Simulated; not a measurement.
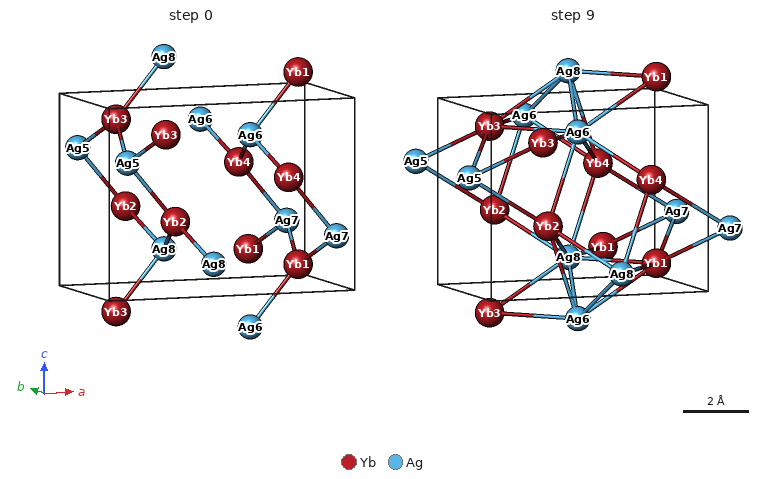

The structure of a crystal of YbAg (a generated structure, set up in Pnma) (coarse preliminary run) before (left) and after (right) a relaxation, at one scale.

Style: ball-and-stick. Shown: the cell of the calculation, slightly off an axis.

The calculation used DFT PBE+D3(BJ), scalar-relativistic, plane waves, PAW. (plane-wave cutoff 420 eV; k-point mesh 4 × 4 × 4; occupations gaussian; smearing width 0.1 eV; no spin polarisation; cell and atoms relaxed; force threshold 0.05 eV/Å; at most 80 steps)

### Summarise the run.

The largest moves relative to the cell, 1.22 Å, are those of Ag5, Ag6, Ag7 and Ag8. Ag5 goes along [−3 0 −1]. Largest moves by element: Ag 1.22 Å, Yb 0.08 Å. The volume changes by −8.2 %, with a 8.146 → 7.195 Å (−11.7 %), b 4.367 → 4.680 Å (+7.2 %), c 6.009 → 5.830 Å (−3.0 %). Near-neighbour distances that change, for instance: Yb1–Ag8 4.250 → 3.105 Å, Yb1–Ag5 4.207 → 3.089 Å, Ag5–Ag7 3.759 → 2.910 Å, Yb1–Ag7 2.491 → 3.094 Å. New bonds form: Ag5–Ag7 (3.76 → 2.91 Å), Ag6–Ag8 (3.76 → 2.91 Å), Yb1–Ag5 (4.21 → 3.09 Å), Yb1–Ag8 (4.25 → 3.11 Å). Among the angles between lasting bonds that change: Yb2–Ag5–Yb3 103.1° → 78.1°, Ag5–Yb3–Ag5 122.5° → 98.3°, Yb3–Ag5–Yb3 122.5° → 98.3°. The space group stays Pnma (No. 62). Over 8 accepted moves (9 points after the start) the energy falls by 10.748 eV per cell of the calculation. Largest force component: 3.7 eV/Å at the start, 0.021 eV/Å at the end. The pressure goes from 15.78 to 0.01 GPa. The SCF was repeated once at an unchanged geometry on a basis and grid sized afresh for the cell, which shifted the energy by 3.8 meV per cell of the calculation at most. Cost: 2.2 min on 4 threads of Arm Neoverse V2 (shared host), peak memory 1 GiB.

Limits of the set-up: 4f states are treated without a Hubbard U.
